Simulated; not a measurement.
# AlAs, GaAs and InAs: how the bands change down the column

AlAs, GaAs and InAs in single layers of one structure, each from a PBE calculation by the program. They differ in one element alone, Al, Ga and In, which stand in one column of the periodic table. Each panel has its zero at its own valence-band top.

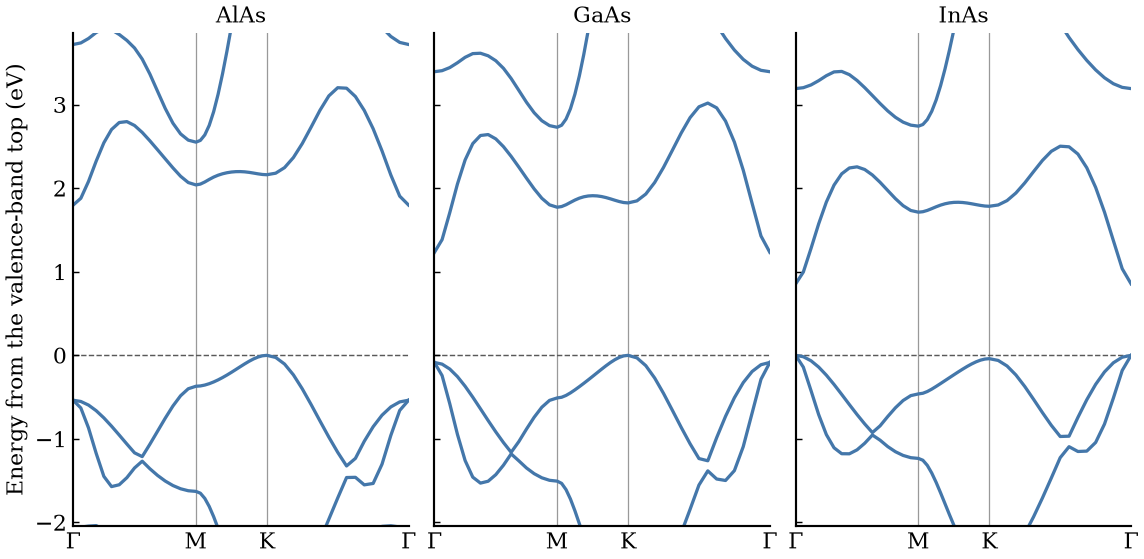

```
compound  a (Å)  gap on the path (eV)      kind  valence top  conduction bottom
    AlAs   4.04                  1.80  indirect            K                  Γ
    GaAs   4.02                  1.23  indirect            K                  Γ
    InAs   4.34                  0.86    direct            Γ                  Γ
```

From AlAs to InAs the gap falls at each step, from 1.80 to 0.86 eV. AlAs is indirect, GaAs is indirect and InAs is direct. Spin–orbit coupling is left out, which matters most for the heaviest of them.

Run times and hardware (SCF, bands and DOS, PBE-D3(BJ), 2 atoms, k-mesh 12×12×1, cutoff 420 eV), on shared hosts:

| formula | hardware | wall time |
| --- | --- | --- |
| AlAs | 2 threads of Arm Neoverse V2 | 6.4 s |
| GaAs | 2 threads of Arm Neoverse V2 | 7.4 s |
| InAs | 2 threads of Arm Neoverse V1 | 13 s |
